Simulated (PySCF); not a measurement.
# C₂H₈AlAsS: core binding energies at several levels of theory, part 3 of 4

PySCF 2.14.0. Atoms count from 0. The steps go on from the part before.

## 8. Core-electron binding energies: SCAN, X2C

What the job is given:

```
{"job": {"kind": "xps", "basis": "pcX-1"}, "charge": 0, "multiplicity": 1}
C     -2.805446    -0.029893     0.157610
S     -2.218310    -0.291550    -1.554433
Al    -0.059719    -0.483439    -1.305958
As     0.844254    -0.438308     0.949620
C      2.717733     0.028829     0.484878
H     -2.343129    -0.734049     0.863289
H     -3.890676    -0.197323     0.157072
H     -2.607822     0.999355     0.486688
H      0.785010    -0.731924    -2.627858
H      0.333949     0.990209     1.142169
H      3.251240     0.283663     1.411083
H      3.193658    -0.859949     0.047197
H      2.805046     0.863776    -0.221747
```

With the program's defaults for keys left out, this is: delta-SCF UKS SCAN, pcX-1 on the ionised atom, pcseg-1 elsewhere, spin-free X2C.

The log of the run:

```text
ground state, core basis on atom 0 (C), 141 functions
  cycle   1  E = -2978.36786375  |g| = 4.42e-01
  cycle   2  E = -2978.28732282  |g| = 6.56e-01
  cycle   3  E = -2978.42743729  |g| = 9.03e-02
  cycle   4  E = -2978.43043726  |g| = 3.10e-02
  cycle   5  E = -2978.43071147  |g| = 1.25e-02
  cycle   6  E = -2978.43076832  |g| = 2.82e-03
  cycle   7  E = -2978.43076880  |g| = 8.32e-04
  cycle   8  E = -2978.43077071  |g| = 2.36e-04
  E(ground) = -2978.38025034 Eh
hole in C 1s of atom 0
  cycle   1  E = -2967.15198490  |g| = 1.50e+00
  cycle   2  E = -2965.01761062  |g| = 2.22e+00
  cycle   3  E = -2967.08535737  |g| = 8.96e-01
  cycle   4  E = -2967.64044565  |g| = 3.73e-01
  cycle   5  E = -2967.71772884  |g| = 1.25e-01
  cycle   6  E = -2967.72563418  |g| = 2.31e-02
  cycle   7  E = -2967.72598532  |g| = 7.32e-03
  cycle   8  E = -2967.72602865  |g| = 3.61e-03
  cycle   9  E = -2967.72603999  |g| = 1.64e-03
  cycle  10  E = -2967.72604530  |g| = 5.57e-04
  cycle  11  E = -2967.72604640  |g| = 2.33e-04
  E(ion) = -2967.67658481 Eh   <S^2> = 0.7746   hole on atom = 1.000   binding energy = 291.262 eV
ground state, core basis on atom 1 (S), 153 functions
  cycle   1  E = -2978.57538123  |g| = 2.63e-01
  cycle   2  E = -2978.57469177  |g| = 6.87e-02
  cycle   3  E = -2978.57345977  |g| = 9.61e-02
  cycle   4  E = -2978.57608467  |g| = 4.62e-03
  cycle   5  E = -2978.57608575  |g| = 1.89e-03
  cycle   6  E = -2978.57608773  |g| = 3.67e-04
  E(ground) = -2978.51024508 Eh
hole in S 1s of atom 1
  cycle   1  E = -2886.35172243  |g| = 5.08e+00
  cycle   2  E = -2885.14125193  |g| = 2.43e+00
  cycle   3  E = -2872.32339175  |g| = 3.48e+00
  cycle   4  E = -2887.48123787  |g| = 4.31e-01
  cycle   5  E = -2887.56644845  |g| = 1.51e-01
  cycle   6  E = -2887.57825908  |g| = 8.61e-02
  cycle   7  E = -2887.58259427  |g| = 2.83e-02
  cycle   8  E = -2887.58308575  |g| = 9.91e-03
  cycle   9  E = -2887.58314888  |g| = 3.19e-03
  cycle  10  E = -2887.58315379  |g| = 1.04e-03
  cycle  11  E = -2887.58315539  |g| = 1.48e-04
  E(ion) = -2887.51017546 Eh   <S^2> = 0.7514   hole on atom = 1.000   binding energy = 2476.238 eV
hole in S 2p of atom 1
  cycle   1  E = -2971.90114910  |g| = 1.51e+00
  cycle   2  E = -2970.39040524  |g| = 1.67e+00
  cycle   3  E = -2971.75019682  |g| = 9.02e-01
  cycle   4  E = -2972.33125752  |g| = 1.70e-01
  cycle   5  E = -2972.34697326  |g| = 1.12e-01
  cycle   6  E = -2972.35560853  |g| = 3.44e-02
  cycle   7  E = -2972.35647069  |g| = 1.06e-02
  cycle   8  E = -2972.35655583  |g| = 2.68e-03
  cycle   9  E = -2972.35656111  |g| = 1.27e-03
  cycle  10  E = -2972.35656531  |g| = 5.70e-04
  cycle  11  E = -2972.35656431  |g| = 3.04e-04
  E(ion) = -2972.29755667 Eh   <S^2> = 0.7548   hole on atom = 1.001   binding energy = 169.056 eV
  2p3/2 = 168.491 eV   2p1/2 = 169.723 eV
ground state, core basis on atom 2 (Al), 153 functions
  cycle   1  E = -2978.50479319  |g| = 1.56e-01
  cycle   2  E = -2978.50434618  |g| = 5.84e-02
  cycle   3  E = -2978.50408078  |g| = 5.69e-02
  cycle   4  E = -2978.50521197  |g| = 9.95e-03
  cycle   5  E = -2978.50523112  |g| = 1.07e-03
  cycle   6  E = -2978.50523088  |g| = 1.52e-04
  E(ground) = -2978.41884394 Eh
hole in Al 1s of atom 2
  cycle   1  E = -2919.90340183  |g| = 3.97e+00
  cycle   2  E = -2919.30041390  |g| = 2.28e+00
  cycle   3  E = -2919.95905486  |g| = 1.04e+00
  cycle   4  E = -2920.77611111  |g| = 4.53e-01
  cycle   5  E = -2920.91875081  |g| = 1.18e-01
  cycle   6  E = -2920.91607607  |g| = 1.27e-01
  cycle   7  E = -2920.92944790  |g| = 1.77e-02
  cycle   8  E = -2920.92961883  |g| = 7.70e-03
  cycle   9  E = -2920.92965781  |g| = 1.99e-03
  cycle  10  E = -2920.92966327  |g| = 8.88e-04
  cycle  11  E = -2920.92966185  |g| = 2.02e-04
  E(ion) = -2920.84777223 Eh   <S^2> = 0.7534   hole on atom = 1.000   binding energy = 1566.589 eV
hole in Al 2p of atom 2
  cycle   1  E = -2975.23904518  |g| = 1.07e+00
  cycle   2  E = -2974.57564102  |g| = 1.29e+00
  cycle   3  E = -2975.32079775  |g| = 4.95e-01
  cycle   4  E = -2975.52617615  |g| = 1.42e-01
  cycle   5  E = -2975.53144260  |g| = 9.60e-02
  cycle   6  E = -2975.53869929  |g| = 3.37e-02
  cycle   7  E = -2975.53959560  |g| = 7.41e-03
  cycle   8  E = -2975.53962797  |g| = 2.74e-03
  cycle   9  E = -2975.53963456  |g| = 9.93e-04
  cycle  10  E = -2975.53963473  |g| = 4.66e-04
  E(ion) = -2975.45966324 Eh   <S^2> = 0.7582   hole on atom = 1.003   binding energy = 80.523 eV
  2p3/2 = 80.118 eV   2p1/2 = 80.643 eV
ground state, core basis on atom 4 (C), 141 functions
  cycle   1  E = -2978.43044087  |g| = 3.88e-02
  cycle   2  E = -2978.42986095  |g| = 5.68e-02
  cycle   3  E = -2978.43080606  |g| = 5.61e-03
  cycle   4  E = -2978.43081574  |g| = 2.27e-03
  cycle   5  E = -2978.43082106  |g| = 7.55e-04
  cycle   6  E = -2978.43082161  |g| = 1.34e-04
  E(ground) = -2978.38032604 Eh
hole in C 1s of atom 4
  cycle   1  E = -2967.17615101  |g| = 1.50e+00
  cycle   2  E = -2964.55403454  |g| = 2.31e+00
  cycle   3  E = -2967.37957799  |g| = 6.82e-01
  cycle   4  E = -2967.62937035  |g| = 4.14e-01
  cycle   5  E = -2967.73464313  |g| = 1.71e-01
  cycle   6  E = -2967.75246866  |g| = 5.47e-02
  cycle   7  E = -2967.75466738  |g| = 1.36e-02
  cycle   8  E = -2967.75478769  |g| = 4.56e-03
  cycle   9  E = -2967.75480622  |g| = 1.97e-03
  cycle  10  E = -2967.75481132  |g| = 1.07e-03
  cycle  11  E = -2967.75481075  |g| = 4.52e-04
  E(ion) = -2967.70391998 Eh   <S^2> = 0.7713   hole on atom = 1.000   binding energy = 290.520 eV
```

It took 38 s on 1 thread of Arm Neoverse V1, shared host; peak memory 0.59 GiB.

Binding energies by hole, beside the orbital energy of the ground state; the difference holds orbital relaxation and, for a density functional, its self-interaction error:

```csv
hole,stands for,environment,ΔSCF (eV; 2p as the shell's mean),−ε (eV),⟨S²⟩
C1s on C0,C0,methyl carbon bonded to S,291.26,274.5,0.775
S1s on S1,S1,"sulfur bonded to C, Al",2476.24,2414.6,0.751
S2p on S1,S1,"sulfur bonded to C, Al",168.90,157.8,0.755
Al1s on Al2,Al2,"aluminium bonded to As, S, H",1566.59,1518.6,0.753
Al2p on Al2,Al2,"aluminium bonded to As, S, H",80.29,71.1,0.758
C1s on C4,C4,methyl carbon bonded to As,290.52,273.9,0.771
```

With the spin-orbit splitting: S1 2p3/2 168.49, 2p1/2 169.72 eV; Al2 2p3/2 80.12, 2p1/2 80.64 eV. The table gives each 2p level as the mean over the whole 2p shell (two parts 2p3/2, one part 2p1/2), which differs a little from the single hole in the log.

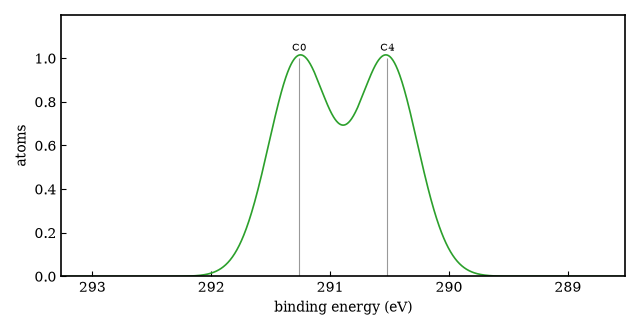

The C1s photoelectron lines, weighted by the number of atoms. Lines are broadened to a width of 0.60 eV (Gaussian).

## 9. Core holes by ΔSCF: SCAN, X2C

Same as in step 8 but for these lines:

```diff
@@ -1,2 +1,2 @@
-{"job": {"kind": "xps", "basis": "pcX-1"}, "charge": 0, "multiplicity": 1}
+{"job": {"kind": "xps", "basis": "def2-TZVP"}, "charge": 0, "multiplicity": 1}
 C     -2.805446    -0.029893     0.157610
```

With the program's defaults for keys left out, this is: delta-SCF UKS SCAN, def2-TZVP on the ionised atom, pcseg-1 elsewhere, spin-free X2C.

The log of the run:

```text
ground state, core basis on atom 0 (C), 148 functions
  cycle   1  E = -2978.38531143  |g| = 4.48e-01
  cycle   2  E = -2978.30113651  |g| = 6.70e-01
  cycle   3  E = -2978.44627931  |g| = 9.29e-02
  cycle   4  E = -2978.44948678  |g| = 3.09e-02
  cycle   5  E = -2978.44975935  |g| = 1.25e-02
  cycle   6  E = -2978.44981246  |g| = 3.01e-03
  cycle   7  E = -2978.44981735  |g| = 8.67e-04
  cycle   8  E = -2978.44982319  |g| = 2.29e-04
  E(ground) = -2978.39979522 Eh
hole in C 1s of atom 0
  cycle   1  E = -2967.16932191  |g| = 1.47e+00
  cycle   2  E = -2965.00783373  |g| = 2.10e+00
  cycle   3  E = -2967.01095335  |g| = 9.48e-01
  cycle   4  E = -2967.64582733  |g| = 3.80e-01
  cycle   5  E = -2967.71962073  |g| = 1.40e-01
  cycle   6  E = -2967.73017947  |g| = 2.89e-02
  cycle   7  E = -2967.73071124  |g| = 8.20e-03
  cycle   8  E = -2967.73076608  |g| = 4.75e-03
  cycle   9  E = -2967.73078312  |g| = 1.76e-03
  cycle  10  E = -2967.73078840  |g| = 1.10e-03
  cycle  11  E = -2967.73079026  |g| = 5.85e-04
  cycle  12  E = -2967.73079158  |g| = 1.87e-04
  E(ion) = -2967.68141115 Eh   <S^2> = 0.7735   hole on atom = 1.000   binding energy = 291.662 eV
ground state, core basis on atom 1 (S), 150 functions
  cycle   1  E = -2978.46653436  |g| = 4.93e-02
  cycle   2  E = -2978.46556736  |g| = 7.15e-02
  cycle   3  E = -2978.46721226  |g| = 8.72e-03
  cycle   4  E = -2978.46722432  |g| = 2.76e-03
  cycle   5  E = -2978.46722515  |g| = 6.05e-04
  cycle   6  E = -2978.46722633  |g| = 2.33e-04
  E(ground) = -2978.40409127 Eh
hole in S 1s of atom 1
  cycle   1  E = -2886.22345172  |g| = 3.45e+00
  cycle   2  E = -2884.78734894  |g| = 2.17e+00
  cycle   3  E = -2875.91475452  |g| = 2.85e+00
  cycle   4  E = -2887.26142396  |g| = 3.02e-01
  cycle   5  E = -2887.29044883  |g| = 2.16e-01
  cycle   6  E = -2887.31869628  |g| = 6.16e-02
  cycle   7  E = -2887.32078982  |g| = 2.05e-02
  cycle   8  E = -2887.32106272  |g| = 8.50e-03
  cycle   9  E = -2887.32111892  |g| = 2.67e-03
  cycle  10  E = -2887.32112425  |g| = 7.91e-04
  cycle  11  E = -2887.32112577  |g| = 2.78e-04
  E(ion) = -2887.25241939 Eh   <S^2> = 0.7514   hole on atom = 1.000   binding energy = 2480.363 eV
hole in S 2p of atom 1
  cycle   1  E = -2971.78760481  |g| = 1.46e+00
  cycle   2  E = -2970.12311266  |g| = 1.68e+00
  cycle   3  E = -2971.63170499  |g| = 8.89e-01
  cycle   4  E = -2972.21370207  |g| = 1.56e-01
  cycle   5  E = -2972.22405418  |g| = 1.27e-01
  cycle   6  E = -2972.23523132  |g| = 3.03e-02
  cycle   7  E = -2972.23582827  |g| = 1.07e-02
  cycle   8  E = -2972.23590913  |g| = 2.74e-03
  cycle   9  E = -2972.23591548  |g| = 1.23e-03
  cycle  10  E = -2972.23591710  |g| = 6.47e-04
  cycle  11  E = -2972.23591875  |g| = 2.59e-04
  E(ion) = -2972.18040717 Eh   <S^2> = 0.7550   hole on atom = 1.001   binding energy = 169.355 eV
  2p3/2 = 168.810 eV   2p1/2 = 170.022 eV
ground state, core basis on atom 2 (Al), 150 functions
  cycle   1  E = -2978.47166526  |g| = 3.84e-02
  cycle   2  E = -2978.47150843  |g| = 3.85e-02
  cycle   3  E = -2978.47185765  |g| = 1.17e-02
  cycle   4  E = -2978.47190629  |g| = 8.05e-04
  cycle   5  E = -2978.47190390  |g| = 6.93e-04
  cycle   6  E = -2978.47190205  |g| = 1.15e-04
  E(ground) = -2978.38697215 Eh
hole in Al 1s of atom 2
  cycle   1  E = -2919.85790568  |g| = 2.90e+00
  cycle   2  E = -2919.25374933  |g| = 2.00e+00
  cycle   3  E = -2919.99722129  |g| = 9.21e-01
  cycle   4  E = -2920.74539425  |g| = 2.68e-01
  cycle   5  E = -2920.78958656  |g| = 8.58e-02
  cycle   6  E = -2920.79285172  |g| = 5.99e-02
  cycle   7  E = -2920.79559475  |g| = 1.66e-02
  cycle   8  E = -2920.79578139  |g| = 6.45e-03
  cycle   9  E = -2920.79580715  |g| = 1.41e-03
  cycle  10  E = -2920.79580641  |g| = 5.99e-04
  cycle  11  E = -2920.79580938  |g| = 1.36e-04
  E(ion) = -2920.71503591 Eh   <S^2> = 0.7530   hole on atom = 1.000   binding energy = 1569.333 eV
hole in Al 2p of atom 2
  cycle   1  E = -2975.20625523  |g| = 1.05e+00
  cycle   2  E = -2974.54447039  |g| = 1.24e+00
  cycle   3  E = -2975.26559122  |g| = 5.12e-01
  cycle   4  E = -2975.49059860  |g| = 1.21e-01
  cycle   5  E = -2975.49348077  |g| = 8.69e-02
  cycle   6  E = -2975.49944618  |g| = 3.16e-02
  cycle   7  E = -2975.50023099  |g| = 6.46e-03
  cycle   8  E = -2975.50025534  |g| = 2.82e-03
  cycle   9  E = -2975.50025933  |g| = 9.28e-04
  cycle  10  E = -2975.50026018  |g| = 5.19e-04
  cycle  11  E = -2975.50025980  |g| = 2.28e-04
  E(ion) = -2975.42214884 Eh   <S^2> = 0.7586   hole on atom = 1.004   binding energy = 80.677 eV
  2p3/2 = 80.267 eV   2p1/2 = 80.793 eV
ground state, core basis on atom 4 (C), 148 functions
  cycle   1  E = -2978.44970784  |g| = 2.14e-02
  cycle   2  E = -2978.44956813  |g| = 2.91e-02
  cycle   3  E = -2978.44983199  |g| = 4.68e-03
  cycle   4  E = -2978.44984022  |g| = 1.14e-03
  cycle   5  E = -2978.44983814  |g| = 3.76e-04
  E(ground) = -2978.39972170 Eh
hole in C 1s of atom 4
  cycle   1  E = -2967.19329369  |g| = 1.47e+00
  cycle   2  E = -2964.23597341  |g| = 2.27e+00
  cycle   3  E = -2967.35222329  |g| = 7.04e-01
  cycle   4  E = -2967.65198240  |g| = 3.84e-01
  cycle   5  E = -2967.73622796  |g| = 1.79e-01
  cycle   6  E = -2967.75630211  |g| = 5.08e-02
  cycle   7  E = -2967.75816015  |g| = 1.35e-02
  cycle   8  E = -2967.75829166  |g| = 4.73e-03
  cycle   9  E = -2967.75830768  |g| = 1.84e-03
  cycle  10  E = -2967.75830977  |g| = 1.08e-03
  cycle  11  E = -2967.75831231  |g| = 4.92e-04
  E(ion) = -2967.70741570 Eh   <S^2> = 0.7699   hole on atom = 1.000   binding energy = 290.952 eV
```

Wall time 43 s (1 thread of Arm Neoverse V1, shared host); peak memory 0.59 GiB.

Binding energies by hole, beside the orbital energy of the ground state; the difference holds orbital relaxation and, for a density functional, its self-interaction error:

```csv
hole,stands for,environment,ΔSCF (eV; 2p as the shell's mean),−ε (eV),⟨S²⟩
C1s on C0,C0,methyl carbon bonded to S,291.66,274.6,0.774
S1s on S1,S1,"sulfur bonded to C, Al",2480.36,2415.8,0.751
S2p on S1,S1,"sulfur bonded to C, Al",169.21,157.9,0.755
Al1s on Al2,Al2,"aluminium bonded to As, S, H",1569.33,1519.2,0.753
Al2p on Al2,Al2,"aluminium bonded to As, S, H",80.44,71.1,0.759
C1s on C4,C4,methyl carbon bonded to As,290.95,273.9,0.770
```

With the spin-orbit splitting: S1 2p3/2 168.81, 2p1/2 170.02 eV; Al2 2p3/2 80.27, 2p1/2 80.79 eV. The table gives each 2p level as the mean over the whole 2p shell (two parts 2p3/2, one part 2p1/2), which differs a little from the single hole in the log.

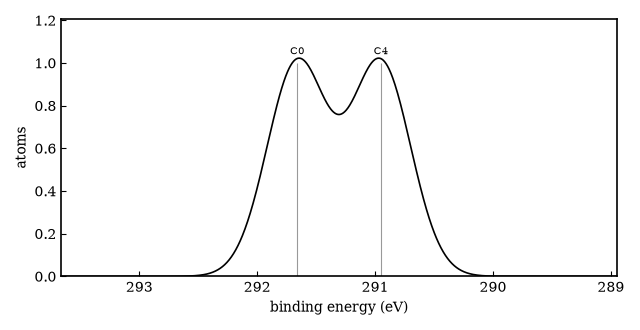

The C1s photoelectron lines, weighted by the number of atoms. Lines are broadened to a width of 0.60 eV (Gaussian).

(Part 3 of 4 ends here.)
